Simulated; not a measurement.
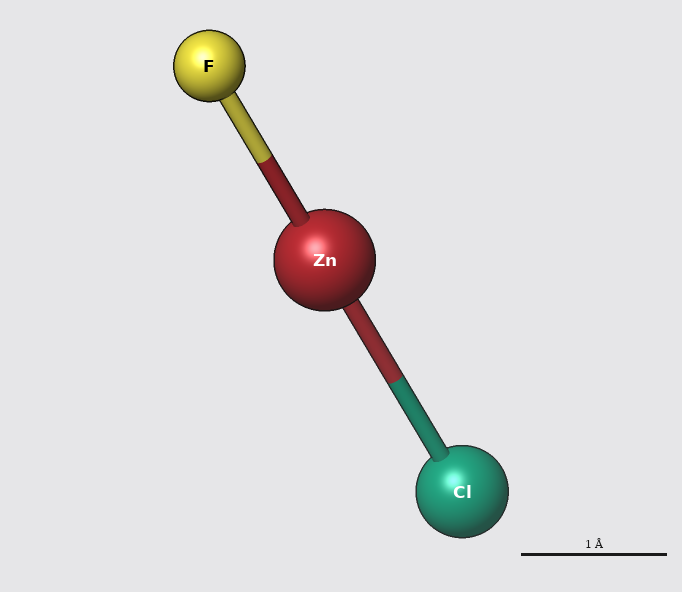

The picture shows a molecular structure as a ball-and-stick model.

Give the formula.

Answer. ZnClF, 3 atoms: 1 zinc, 1 chlorine and 1 fluorine.

Count the bonded pairs by element.

Answer. 1 F–Zn, 1 Cl–Zn. Sticks follow a distance rule.

Which point group does it belong to?

Answer. C∞v.

More results for the same structure follow; atom numbers are the same in all pictures, views and colours differ. The geometry was computed by an optimisation with PBE0-D4/def2-TZVP.

**Shape**

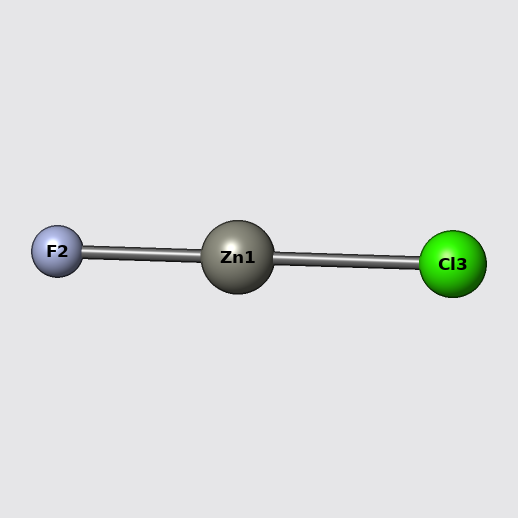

The atoms are numbered.

Describe the coordination of atom 1.

Answer. Zn1 has 2 neighbours (F2 at 1.74, Cl3 at 2.07 Å); the arrangement is linear.

**Dipole moment**

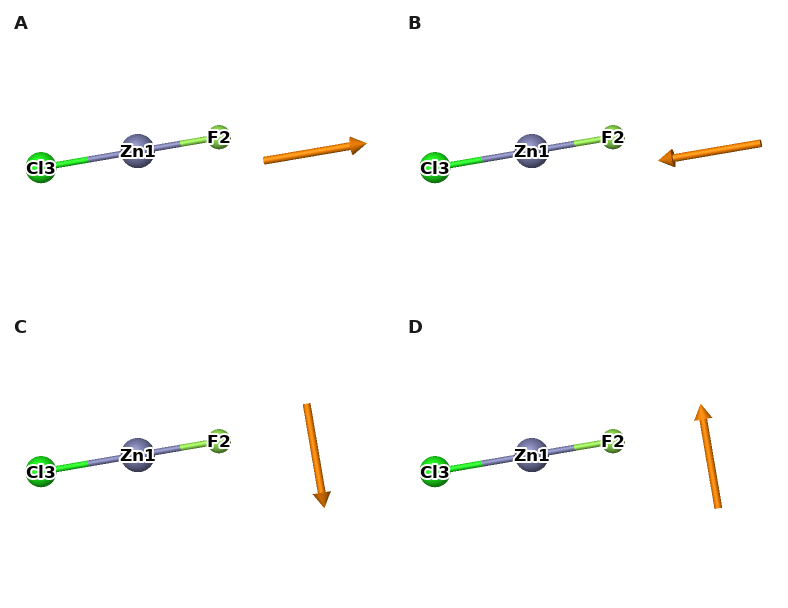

The same molecule four times, each with an arrow. Properties computed with RKS PBE0-D4/def2-TZVP.

Which arrow points along the dipole moment, from the negative to the positive end?

Answer. B. The dipole moment is 0.67 D; it points from the side of F2 to the side of Cl3 (the outermost atoms at the two ends).

**Thermal motion**

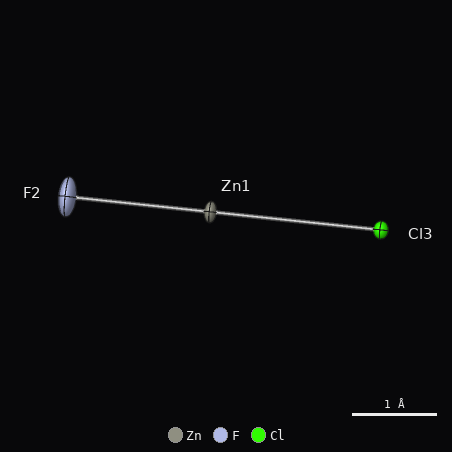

Displacement ellipsoids at the 50 % level, enlarged 2 times, from the internal vibrations of the free molecule (harmonic, no overall translation or rotation; no half-axis is drawn under 0.075 Å). Vibrations computed with RKS PBE0-D4/def2-TZVP. Temperature: 200 K.

Give the displacement parameters, one line for each set of equivalent atoms.

```csv
atom,U_eq (Å²),rms amplitudes (Å)
Zn1,0.0012,"0.015, 0.042, 0.042"
F2,0.0045,"0.036, 0.078, 0.078"
Cl3,0.0011,"0.030, 0.035, 0.035"
```

**Vibrations**

Harmonic vibrations computed with RKS PBE0-D4/def2-TZVP at a stationary point of the same level.

How many vibrational modes are there, and where do they lie?

Answer. 4 modes: 135, 135, 416, 698 cm⁻¹.

Wall-clock times with 3 atoms in the input: PBE0-D4/def2-TZVP relaxation, 5 s; PBE0-D4/def2-TZVP vibrational analysis, 14 s. They ran on 4 threads of Arm Neoverse V2. Launch command: `dft run in.yaml --threads 4 --pin off --events-out ev --progress --plain --max-ram 9574MiB`. This isn't a like-for-like benchmark. The hosts were shared with other jobs. The program was a development build.
